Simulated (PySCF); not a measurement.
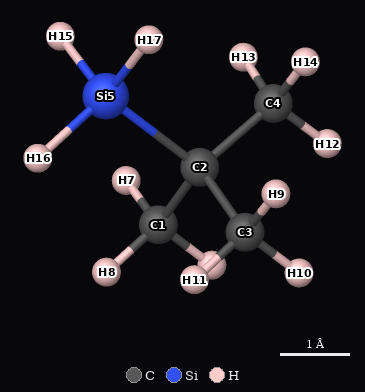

This is the input geometry for a relaxation of C4H12Si. A ball-and-stick model, seen from a free direction.

The start comes from GFN2-xTB.

All numbers below come from PBE0-D3(BJ)/def2-SVP geometry optimisation, gas phase in PySCF.

```xyz
17

C    -0.3815   -0.7880    1.2967
C    -0.0884   -0.0310    0.0009
C    -0.2877   -0.9812   -1.1809
C    -1.0765    1.1303   -0.1193
Si    1.7106    0.6323    0.0024
H    -1.4054   -1.1643    1.2968
H    -0.2599   -0.1368    2.1604
H     0.2902   -1.6364    1.4120
H    -0.0972   -0.4744   -2.1247
H    -1.3093   -1.3615   -1.2014
H     0.3886   -1.8311   -1.1108
H    -2.1017    0.7593   -0.1297
H    -0.9729    1.8149    0.7207
H    -0.9131    1.6902   -1.0381
H     1.9128    1.5049    1.1609
H     2.6461   -0.4932    0.0658
H     1.9313    1.3900   -1.2314
```

**Predict the outcome.**

The energy falls by 0.078 eV in 3 geometry steps. The largest force component goes from 0.96 to 0.012 eV/Å. The atom that moves furthest after the best rigid fit is H6 (0.034 Å). By element the largest moves are H 0.034 Å, Si 0.033 Å, C 0.020 Å. Near-neighbour distances that change, for instance: Si5–H15 1.464 → 1.497 Å, C1–H6 1.091 → 1.105 Å, C2–Si5 1.917 → 1.905 Å.

History of the run:

```tsv
step	E − E(0), eV	largest force component, eV/Å
0	0.0000	0.9578
1	-0.0755	0.1394
2	-0.0776	0.0645
3	-0.0779	0.0121
```

Final geometry:

```xyz
17

C    -0.3678   -0.7923    1.3068
C    -0.1074   -0.0380    0.0003
C    -0.2846   -0.9831   -1.1916
C    -1.0748    1.1427   -0.1228
Si    1.6793    0.6219    0.0044
H    -1.4003   -1.1847    1.3232
H    -0.2489   -0.1414    2.1879
H     0.3122   -1.6509    1.4287
H    -0.0995   -0.4742   -2.1514
H    -1.3171   -1.3747   -1.2200
H     0.3946   -1.8488   -1.1334
H    -2.1192    0.7829   -0.1314
H    -0.9760    1.8456    0.7201
H    -0.9144    1.7094   -1.0541
H     1.9035    1.5233    1.1789
H     2.6558   -0.5106    0.0823
H     1.9506    1.3969   -1.2478
```

Cost: the PBE0-D3(BJ)/def2-SVP geometry optimisation behind this (17 atoms in its input) took 37 s on one thread (processor not recorded).
